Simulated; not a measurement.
# The stack of 2H-WSSe under 1T-HfO2, shifted by two thirds of the diagonal under a gate

Aim: charge, voltage and capacitance of the stack of 2H-WSSe under 1T-HfO2, shifted by two thirds of the diagonal in a field-effect set-up.

Main program and level: unnamed code; plane-wave DFT, PBEsol-D3(BJ), built-in PAW.

**1. Starting point**

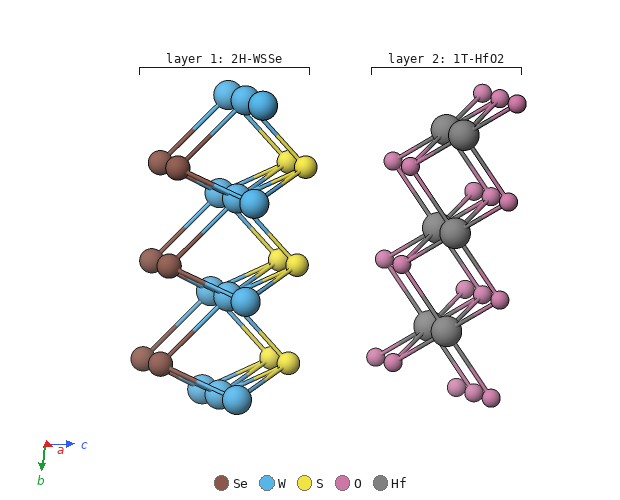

The cell as given, from the side, with the c axis across the page (selenium brown, tungsten blue, sulfur yellow, oxygen pink, hafnium grey). 2×3×1 cells are drawn. Bonds to atoms that aren't drawn are left out. Some periodic images of atoms are drawn too.

The cell holds 6 atoms: 1 Se, 1 W, 1 S, 2 O and 1 Hf. Its edges and angles: a = 3.245 Å, b = 3.245 Å, c = 49.173 Å, α = 90.0°, β = 90.0°, γ = 120.0°. Regions: layer 1: 2H-WSSe, 3 atoms (1 Se, 1 W and 1 S); layer 2: 1T-HfO2, 3 atoms (2 O and 1 Hf). Vacuum lies along c.

**2. Relaxing the slab**

The starting cell is a guess, so the in-plane lattice and the atoms are relaxed first, with the slab cut off from its images along the normal.

Contents of input.yaml:

```yaml
crystal:
  lattice:
    - [3.245, 0.0, 0.0]
    - [-1.6225, 2.8102524353, 0.0]
    - [0.0, 0.0, 49.1734036856]
  atoms:
    - { symbol: Se, position: [0.3333333333, 0.6666666667, 0.4077407399] }
    - { symbol: W, position: [0.0, 0.0, 0.4465975159] }
    - { symbol: S, position: [0.3333333333, 0.6666666667, 0.4810489215] }
    - { symbol: O, position: [0.3333333333, 0.6666666667, 0.5410407012] }
    - { symbol: Hf, position: [0.6666666667, 0.3333333333, 0.5666499806] }
    - { symbol: O, position: [0.0, 0.0, 0.5922592601] }
  periodic: [true, true, false]
kpoints:
  mp_grid: { grid: [12, 12, 1] }
hamiltonian:
  xc: pbesol
  dispersion: d3bj
scf:
  occupations: { method: fermi_dirac, width: 0.05 }
  convergence: { dr2_threshold: 1.0e-09 }
relax:
  f_tol: 0.004
  max_steps: 90
  cell: {}
output:
  write_potential: true
  write_density: true
  volumetric_format: npy
```

Started as:

```sh
> dft run input.yaml --threads 4 --pin off --max-ram 12288MiB --backend cpu --events-out ev --progress --plain --runs-dir out
```

Numbers of over 12 decimals in the logs are rounded to 6 here.

Log:

```text
Warning: relax.cell: scf.convergence.dr2_threshold = 1e-9 eV is looser than the 1.64928173455e-10 eV advised for a relaxation that steers and ends on the stress (1e-10 eV for each atom of the cell: 6, times the square of relax.cell.stress_2d_tol = 0.05 N/m over 19.1 Å (the atoms' height at the walk's start and 5 Å past either face), 2.621e-2 GPa, over a crystal's default 0.05). What an SCF threshold leaves in a stress goes as its square root, and in the free energy as the threshold itself, and one threshold admits the most on a small cell: [figures from the program's tests cut] Set scf.convergence.dr2_threshold to 1.64928173455e-10 eV or tighter. [rest of the remark cut]
Engine: dft, x86_64-unknown-linux-gnu
Pseudopotentials: kind: paw
Pseudopotential: Se, paw, valence charge 16, recommended cutoff 420 eV (normal), Se.paw
Pseudopotential: W, paw, valence charge 14, recommended cutoff 420 eV (normal), W.paw
Pseudopotential: S, paw, valence charge 6, recommended cutoff 420 eV (normal), S.paw
Pseudopotential: O, paw, valence charge 6, recommended cutoff 420 eV (normal), O.paw
Pseudopotential: Hf, paw, valence charge 26, recommended cutoff 420 eV (normal), Hf.paw
Functional definition: PBEsol
  exchange = pbesol_x
  correlation = pbesol_c
Crystal: 6 atoms, lattice volume = 448.426 Å³
Basis set: ecut = 420 eV, 8925 PW (Γ), exchange–correlation on 48×48×720 points (8 copies of the dense FFT grid, shifted against one another)
Bands: 45, of which v1, the nominal top of the filled ones, is band 37 counted from 1 (36 counted from 0)
Symmetry: 6 space group operations
Space group: P3m1 (ITA 156), of the structure as read, at distance tolerance 7.7e-5 Å
k-points: 19 of 144 (time reversal used)
Non-local potential: Se, projectors of the file, l = 0: 2, l = 1: 2, l = 2: 3, l = 3: 1
Non-local potential: W, projectors of the file, l = 0: 3, l = 1: 2, l = 2: 2, l = 3: 1
Non-local potential: S, projectors of the file, l = 0: 2, l = 1: 2, l = 2: 2
Non-local potential: O, projectors of the file, l = 0: 2, l = 1: 2, l = 2: 1
Non-local potential: Hf, projectors of the file, l = 0: 3, l = 1: 2, l = 2: 2, l = 3: 3
PAW form: soft (Blöchl's): semilocal exchange-correlation on the pseudo side does not see the compensation charge
PAW frozen core: Se, regenerated for the run's functional, and the local potential with it (the file was generated under x = pbe(κ = 0.804, μ = 0.219515), c = pbe(β = 0.066725))
PAW frozen core: W, regenerated for the run's functional, and the local potential with it (the file was generated under x = pbe(κ = 0.804, μ = 0.219515), c = pbe(β = 0.066725))
PAW frozen core: S, regenerated for the run's functional, and the local potential with it (the file was generated under x = pbe(κ = 0.804, μ = 0.219515), c = pbe(β = 0.066725))
PAW frozen core: O, regenerated for the run's functional, and the local potential with it (the file was generated under x = pbe(κ = 0.804, μ = 0.219515), c = pbe(β = 0.066725))
PAW frozen core: Hf, regenerated for the run's functional, and the local potential with it (the file was generated under x = pbe(κ = 0.804, μ = 0.219515), c = pbe(β = 0.066725))
PAW one-centre angular grid: Se, 590 points (default); XC on 64 Gauss nodes
PAW one-centre angular grid: W, 590 points (default); XC on 64 Gauss nodes
PAW one-centre angular grid: S, 110 points (default); XC on 64 Gauss nodes
PAW one-centre angular grid: O, 110 points (default); XC on 64 Gauss nodes
PAW one-centre angular grid: Hf, 590 points (default); XC on 64 Gauss nodes
Initial density: superposition of atomic densities (neutral atoms: chi_scale 0, normalization atom), corrected by the library's trained network
Initial wavefunctions: pseudopotential atomic-orbital guess
Functional: x = pbesol(κ = 0.804, μ = 0.123457), c = pbesol(β = 0.046)
SCF iter   1: F=—  HF=-33291.661449 eV  |F-HF|=—  |Δ(HF+E_count)|=         —  Δρ=7.77e-3  dr2=1.42e0  ethr=1.77e-3  ⟨swp⟩=14.1  Hψ=5429  notcnv=0  defer=1
preconditioner: auto → Resta (q_TF=auto, 2.021 Å⁻¹)  ε∞=2.3  [insulator: Δε(μ)=1.272 eV  Ē_g=10.812 eV  σ=0.050 eV  W_gap=1.00  n_scr=30 (ndim 8)  ℏωp=12.1 eV  f_vac=0.750  D(μ)=0.00/eV (n_scr^D=0)  ε∞_Penn≈2.3  vacuum switching on, ρ_ref=8.5e-3 e/Å³]
SCF iter   2: F=—  HF=-33291.973653 eV  |F-HF|=—  |Δ(HF+E_count)|=   3.12e-1  Δρ=1.20e-2  dr2=1.57e1  ethr=1.77e-3  ⟨swp⟩=4.3  Hψ=1757  notcnv=0  defer=34  recentre
preconditioner: auto → LDOS  [metal: Δε(μ)=0.016 eV  Ē_g=11.408 eV  σ=0.050 eV  W_gap=0.08  n_scr=30 (ndim 8)  ℏωp=12.1 eV  f_vac=0.750  D(μ)=4.20/eV (n_scr^D=20)  β→1.0]
SCF iter   3: F=—  HF=-33291.561391 eV  |F-HF|=—  |Δ(HF+E_count)|=   4.12e-1  Δρ=3.33e-3  dr2=4.08e-1  ethr=1.77e-3  ⟨swp⟩=4.1  Hψ=1544  notcnv=0  defer=33
SCF iter   4: F=—  HF=-33291.527825 eV  |F-HF|=—  |Δ(HF+E_count)|=   3.36e-2  Δρ=2.37e-3  dr2=4.16e-1  ethr=5.52e-4  ⟨swp⟩=3.3  Hψ=1533  notcnv=0  defer=21
SCF iter   5: F=—  HF=-33291.513023 eV  |F-HF|=—  |Δ(HF+E_count)|=   1.48e-2  Δρ=1.51e-3  dr2=9.68e-2  ethr=5.52e-4  ⟨swp⟩=2.9  Hψ=1257  notcnv=0  defer=21
SCF iter   6: F=—  HF=-33291.501481 eV  |F-HF|=—  |Δ(HF+E_count)|=   1.15e-2  Δρ=5.68e-4  dr2=3.52e-2  ethr=1.31e-4  ⟨swp⟩=2.8  Hψ=1336  notcnv=0  defer=21
SCF iter   7: F=—  HF=-33291.493954 eV  |F-HF|=—  |Δ(HF+E_count)|=   7.53e-3  Δρ=6.53e-4  dr2=4.40e-3  ethr=4.76e-5  ⟨swp⟩=2.7  Hψ=1375  notcnv=0  defer=22
SCF iter   8: F=—  HF=-33291.494300 eV  |F-HF|=—  |Δ(HF+E_count)|=   3.46e-4  Δρ=4.42e-4  dr2=1.43e-2  ethr=5.94e-6  ⟨swp⟩=2.8  Hψ=1488  notcnv=0  defer=22  recentre
SCF iter   9: F=—  HF=-33291.493896 eV  |F-HF|=—  |Δ(HF+E_count)|=   4.03e-4  Δρ=2.33e-4  dr2=3.05e-3  ethr=5.94e-6  ⟨swp⟩=2.7  Hψ=1167  notcnv=0  defer=22
SCF iter  10: F=—  HF=-33291.493538 eV  |F-HF|=—  |Δ(HF+E_count)|=   3.58e-4  Δρ=9.08e-5  dr2=2.90e-4  ethr=4.12e-6  ⟨swp⟩=2.3  Hψ=1181  notcnv=0  defer=20
SCF iter  11: F=—  HF=-33291.493515 eV  |F-HF|=—  |Δ(HF+E_count)|=   2.34e-5  Δρ=3.55e-5  dr2=4.90e-6  ethr=3.92e-7  ⟨swp⟩=2.6  Hψ=1308  notcnv=0  defer=19
SCF iter  12: F=—  HF=-33291.493374 eV  |F-HF|=—  |Δ(HF+E_count)|=   1.41e-4  Δρ=1.68e-5  dr2=1.44e-5  ethr=6.62e-9  ⟨swp⟩=3.4  Hψ=1946  notcnv=0  defer=19
SCF iter  13: F=—  HF=-33291.493374 eV  |F-HF|=—  |Δ(HF+E_count)|=   6.25e-7  Δρ=7.74e-6  dr2=3.54e-7  ethr=6.62e-9  ⟨swp⟩=2.8  Hψ=1375  notcnv=0  defer=19
SCF iter  14: F=—  HF=-33291.493374 eV  |F-HF|=—  |Δ(HF+E_count)|=   1.27e-7  Δρ=3.95e-6  dr2=6.82e-7  ethr=4.78e-10  ⟨swp⟩=3.6  Hψ=2031  notcnv=0  defer=19
[...]
relax step   3: F+E_penalty+E_count = -33293.60960416 eV  Δ(F+E_penalty+E_count) = -2.064e-1 eV  max|allowed force component| = 7.268e-1 eV/Å  Δτ_max = 0.1903 Å  P = +5.420 N/m  Ω = 428.819 Å³  energy of the carried Pulay correction = +8.563e-3 eV  fix = [c, alpha, beta]  reactions: c +0.000 N/m  (15 SCF iters, accepted)
[...]
relax step   4: F+E_penalty+E_count = -33293.64159779 eV  Δ(F+E_penalty+E_count) = -3.199e-2 eV  max|allowed force component| = 1.313e-1 eV/Å  Δτ_max = 0.1270 Å  P = -0.857 N/m  Ω = 436.713 Å³  energy of the carried Pulay correction = +5.070e-3 eV  fix = [c, alpha, beta]  reactions: c -0.000 N/m  (15 SCF iters, accepted)
[...]
relax step   5: F+E_penalty+E_count = -33293.64672895 eV  Δ(F+E_penalty+E_count) = -5.131e-3 eV  max|allowed force component| = 3.230e-2 eV/Å  Δτ_max = 0.0963 Å  P = -0.281 N/m  Ω = 435.454 Å³  energy of the carried Pulay correction = +5.623e-3 eV  fix = [c, alpha, beta]  reactions: c -0.000 N/m  (14 SCF iters, accepted)
[...]
relax step   6: F+E_penalty+E_count = -33293.64780320 eV  Δ(F+E_penalty+E_count) = -1.074e-3 eV  max|allowed force component| = 1.022e-2 eV/Å  Δτ_max = 0.0253 Å  P = +0.084 N/m  Ω = 434.973 Å³  energy of the carried Pulay correction = +5.835e-3 eV  fix = [c, alpha, beta]  reactions: c +0.000 N/m  (12 SCF iters, accepted)
[...]
relax step   7: F+E_penalty+E_count = -33293.64777431 eV  Δ(F+E_penalty+E_count) = +2.889e-5 eV  max|allowed force component| = 1.041e-3 eV/Å  Δτ_max = 0.0066 Å  P = +0.002 N/m  Ω = 435.130 Å³  energy of the carried Pulay correction = +5.765e-3 eV  fix = [c, alpha, beta]  reactions: c +0.000 N/m  (10 SCF iters, accepted)
[...]
relax step   8: F+E_penalty+E_count = -33293.64284901 eV  Δ(F+E_penalty+E_count) = +4.925e-3 eV  max|allowed force component| = 1.129e-3 eV/Å  Δτ_max = 0.0000 Å  P = -0.103 N/m  Ω = 435.130 Å³  fix = [c, alpha, beta]  reactions: c -0.000 N/m  stress off target by 1.03e-1 N/m on what of the cell is left free  SCF on the basis re-selected at this cell (its energy is not comparable with the rows above)  (7 SCF iters)
[...]
relax step   9: F+E_penalty+E_count = -33293.64298973 eV  Δ(F+E_penalty+E_count) = -1.407e-4 eV  max|allowed force component| = 2.451e-3 eV/Å  Δτ_max = 0.0014 Å  P = +0.009 N/m  Ω = 434.848 Å³  energy of the carried Pulay correction = +1.255e-4 eV  fix = [c, alpha, beta]  reactions: c +0.000 N/m  (8 SCF iters, accepted)
iter 1 solved again at ethr=2.28e-7 eV; its pass at ethr=3.10e-3 eV (dr2=1.69e-4 eV) is discarded
SCF iter   1: F=—  HF=-33293.642997 eV  |F-HF|=—  |Δ(HF+E_count)|=         —  Δρ=2.16e-6  dr2=6.29e-9  ethr=2.28e-7  ⟨swp⟩=6.7  Hψ=10186  notcnv=0
eigensolver tolerance schedule: the retry pair's looser diagonalisation over-reported the residual by 26882.48 of it (diagonalisation noise at an unbounded share of the residual, at the tolerance the schedule requests for it); recorded, not acted on — ethr = c·dr2/N_el stays at c = 1.0e-1
preconditioner: auto → Resta (q_TF=auto, 2.031 Å⁻¹)  ε∞=2.1  [insulator: Δε(μ)=1.824 eV  Ē_g=11.879 eV  σ=0.050 eV  W_gap=1.00  n_scr=30 (ndim 8)  ℏωp=12.3 eV  f_vac=0.763  D(μ)=0.00/eV (n_scr^D=0)  ε∞_Penn≈2.1  vacuum switching on, ρ_ref=1.0e-2 e/Å³]
SCF iter   2: F=—  HF=-33293.642873 eV  |F-HF|=—  |Δ(HF+E_count)|=   1.24e-4  Δρ=1.22e-6  dr2=7.29e-9  ethr=8.49e-12  ⟨swp⟩=7.7  Hψ=4380  notcnv=0
SCF iter   3: F=-33293.642873 eV  HF=-33293.642873 eV  |F-HF|=2.18e-10  |Δ(HF+E_count)|=  4.51e-10  Δρ=8.00e-7  dr2=9.09e-10  ethr=1.35e-12  ⟨swp⟩=19.8  Hψ=9045  notcnv=0
SCF 10 converged in 3 iterations: F = -33293.642873 eV  dr2 = 9.09e-10
relax step  10: F+E_penalty+E_count = -33293.64287264 eV  Δ(F+E_penalty+E_count) = +1.171e-4 eV  max|allowed force component| = 2.433e-3 eV/Å  Δτ_max = 0.0000 Å  P = +0.008 N/m  Ω = 434.848 Å³  fix = [c, alpha, beta]  reactions: c +0.000 N/m  stress off target by 7.72e-3 N/m on what of the cell is left free  SCF on the basis re-selected at this cell (its energy is not comparable with the rows above)  (3 SCF iters)
basis re-selected at this cell: Δ(F+E_penalty+E_count) = +1.171e-4 eV, ΔP = -0.001 N/m vs the last step (what re-selecting the basis moved, of the pressure what is left beyond the Pulay correction that the steps carried, after the strain that the cell walked since its last selection, with what the two solves' SCF thresholds leave and, on support functions, any second-order correction that the steps lacked; it is no m [...]
WARN: The output density's exchange-correlation potential varies sharply where the density is thin. Do not read a vacuum level from v_tot or v_xc, or from such a field of the output density. On a cell that repeats whose density bears no net charge and no dipole along the vacuum's axis use v_es (v_loc + v_h of the components); under efield.dipole_correction with no amplitude use v_es + v_field, which holds any externa [...]
SCF converged after 3 iterations
Free energy (F): -33293.642873 eV
Harris-Foulkes:  -33293.642873 eV  (|F-HF|=2.18e-10)
Internal energy: -33293.642873 eV  (E = F + TS)
E sigma→0 (E₀):  -33293.642873 eV
Fermi energy:    -4.500404 eV
--- Per-component energies (eV) ---
  E_band       = -1948.749273
  E_kinetic    = 1451.161355
  E_local      = -492589.465440  (includes V_loc(G=0)·N_el)
  E_nonlocal   = -1700.759028
  E_hartree    = 245167.521431
  E_xc         = -909.409719
  E_vxc        = -878.725798  (∫ρ·V_xc dr)
  E_paw        = -18000.478290  (= ΣΔE_a)
  E_vpaw       = 1433.992412  (= ΣTr[D̂ρ^β])
  E_aug_tail   = 0.004267  (compensation charges beyond the density's cutoff)
  E_ewald      = 233286.526752
  E_disp       = -1.358059  (pairwise vdW)
  E_core_change = 2.613859  (= ΣΔE_core)
  E_smearing   = -0.000000  (= −TS)
  E_closure    = -0.000000  (closes the sum)
  Σ components = -33293.642873   (vs F -33293.642873, Δ=0.00e0)
--- Forces (eV/Å), atoms counted from 1 ---
  atom   1  Se     0.00000000    -0.00000000     0.00243079
  atom   2  W      0.00000000     0.00000000    -0.00050502
  atom   3  S      0.00000000     0.00000000    -0.00218750
  atom   4  O      0.00000000     0.00000000     0.00196461
  atom   5  Hf     0.00000000     0.00000000     0.00028914
  atom   6  O      0.00000000    -0.00000000    -0.00200403
  max |Σ_I F_I| component: 1.20e-5 eV/Å
--- 2D stress c σ (N/m, compression-positive) ---
        0.007721      -0.000000       0.000000
        0.000000       0.007721       0.000000
        0.000000       0.000000       0.000000
  P = ½ c Tr σ = 0.0077 N/m
--- Band table (eV; the first three rows and the last of 19) ---
  k-point 0: bands = [... 33 lower, -7.5972, -6.5900, -6.5900, -5.4801, -2.4935, -2.4935, -2.3125, -2.3125, ... 4 higher]
  k-point 1: bands = [... 33 lower, -7.7359, -6.7506, -6.6118, -5.5153, -2.5357, -2.4987, -2.4304, -2.3167, ... 4 higher]
  k-point 2: bands = [... 33 lower, -7.8273, -7.0265, -6.7713, -5.7463, -3.1315, -2.6204, -2.5037, -2.4571, ... 4 higher]
  k-point 18: bands = [... 33 lower, -8.7325, -8.3733, -7.6875, -5.3872, -3.5138, -2.6125, -2.2286, -1.4587, ... 4 higher]
  the weakly bound empty levels are not read free of the cell's end (no_gap_told)
--- Relaxed structure (8 steps of the walk, 8 accepted, 2 SCFs on fresh bases) ---
  F+E_penalty+E_count = -33293.64287264 eV   max|allowed force component| = 2.433e-3 eV/Å   (the final SCF, on the basis selected at the relaxed cell)
  cell:  # Å, volume = 434.8484 Å³
    - [3.195498, -3.6639209666957655e-18, 0]
    - [-1.597749, 2.767382, 0]
    - [0, 0, 49.1734036856]
  atoms:
    - { symbol: Se, position: [0.333333, 0.666667, 0.413937] }
    - { symbol: W, position: [-1.2335811382928805e-17, -3.083952846216892e-17, 0.448653] }
    - { symbol: S, position: [0.333333, 0.666667, 0.479814] }
    - { symbol: O, position: [0.333333, 0.666667, 0.544528] }
    - { symbol: Hf, position: [0.666667, 0.333333, 0.564279] }
    - { symbol: O, position: [-1.2335811382930597e-17, -3.083952846217119e-17, 0.584126] }
```

Elapsed: 3.1 min, on 4 threads of Intel Xeon Platinum 8259CL at 2.50GHz (Skylake/Cascade Lake), shared host; peak memory 1.1 GiB.

The steps of the relaxation:

| step | energy less that of the first step (eV) | largest force component (eV/Å) | volume (Å³) |
| --- | --- | --- | --- |
| 1 | 0.0000 | 4.3285 | 448.43 |
| 2 | -1.9098 | 1.7587 | 442.05 |
| 3 | -2.1162 | 0.7268 | 428.82 |
| 4 | -2.1482 | 0.1313 | 436.71 |
| 5 | -2.1534 | 0.0323 | 435.45 |
| 6 | -2.1544 | 0.0102 | 434.97 |
| 7 | -2.1544 | 0.0010 | 435.13 |
| 8* | -2.1495 | 0.0011 | 435.13 |
| 9 | -2.1496 | 0.0025 | 434.85 |
| 10* | -2.1495 | 0.0024 | 434.85 |

Relaxation steps marked * repeat the geometry before them on a plane-wave basis chosen anew for their cell, so energy and pressure can jump there.

The run keeps the 6 symmetry operations that it works with, so distortions that break them were not tested.

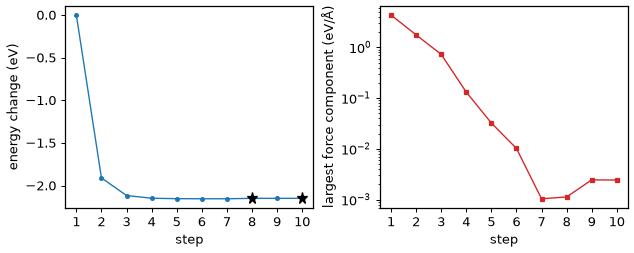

Energy and largest force along the relaxation. Stars mark steps on a basis chosen anew.

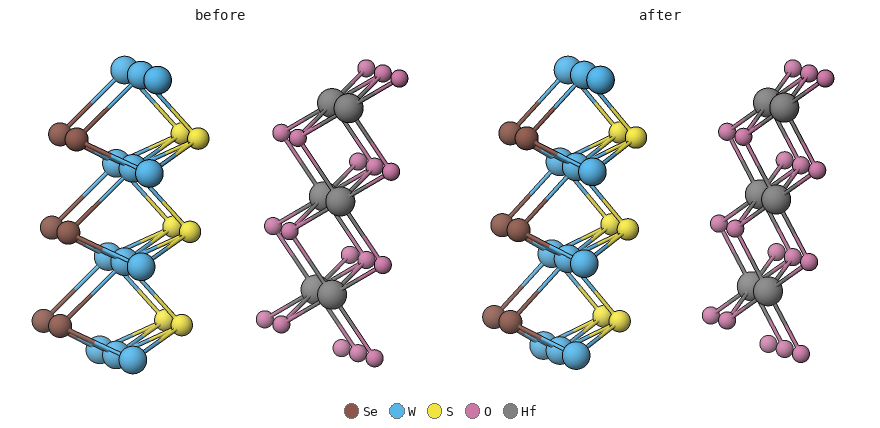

Before and after, at one scale. Bonds to atoms that aren't drawn are left out.

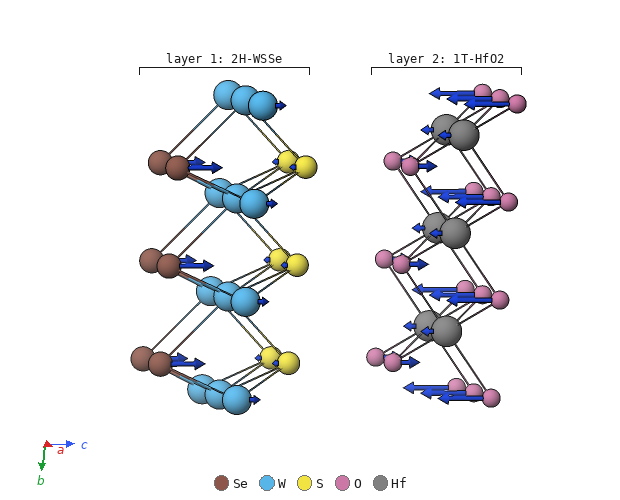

Displacements in the relaxation, exaggerated, measured against the changing cell; the longest in the cell stands for 0.40 Å. Bonds to atoms that aren't drawn are left out. 2×3×1 cells are drawn. Some periodic images of atoms are drawn too.

| cell as run | before | after | change |
| --- | --- | --- | --- |
| a (Å) | 3.245 | 3.195 | -1.5 % |
| b (Å) | 3.245 | 3.195 | -1.5 % |

The atoms that moved most (Å, along periodic axes as changes of fractional coordinates times the final cell, across vacuum about the mean position):

| atom | dx | dy | dz | length |
| --- | --- | --- | --- | --- |
| O6 | 0.000 | 0.000 | -0.400 | 0.400 |
| Se1 | 0.000 | 0.000 | 0.305 | 0.305 |
| O4 | 0.000 | 0.000 | 0.171 | 0.171 |
| Hf5 | 0.000 | 0.000 | -0.117 | 0.117 |
| W2 | 0.000 | 0.000 | 0.101 | 0.101 |
| S3 | 0.000 | 0.000 | -0.061 | 0.061 |

The relaxed structure:

```cif
data_structure
_symmetry_space_group_name_H-M 'P 1'
_symmetry_Int_Tables_number 1
_cell_length_a 3.1955
_cell_length_b 3.1955
_cell_length_c 49.1734
_cell_angle_alpha 90.000
_cell_angle_beta 90.000
_cell_angle_gamma 120.000
_cell_volume 434.85
loop_
_atom_site_label
_atom_site_type_symbol
_atom_site_fract_x
_atom_site_fract_y
_atom_site_fract_z
_atom_site_occupancy
Se1 Se 0.33333 0.66667 0.41394 1
W2 W 0.00000 0.00000 0.44865 1
S3 S 0.33333 0.66667 0.47981 1
O4 O 0.33333 0.66667 0.54453 1
Hf5 Hf 0.66667 0.33333 0.56428 1
O6 O 0.00000 0.00000 0.58413 1
```

The lattice constant a goes from 3.245 to 3.195 Å.

[end of part 1 of 3]

[Logs are printed without paths, hosts, clocks, repeated set-up lines and the standing remarks that a program may print on its own settings, such as how far it seeks lower states.]

[Hosts, paths, dates, database ids (printed as entryN), source tags and the programs' standing remarks are cut or masked in the printed files.]

[Maps of the electrostatic potential energy from the program leave out the sawtooth potential of an applied field or a dipole correction, so their vacuum need not be flat; planar profiles and work functions include it.]
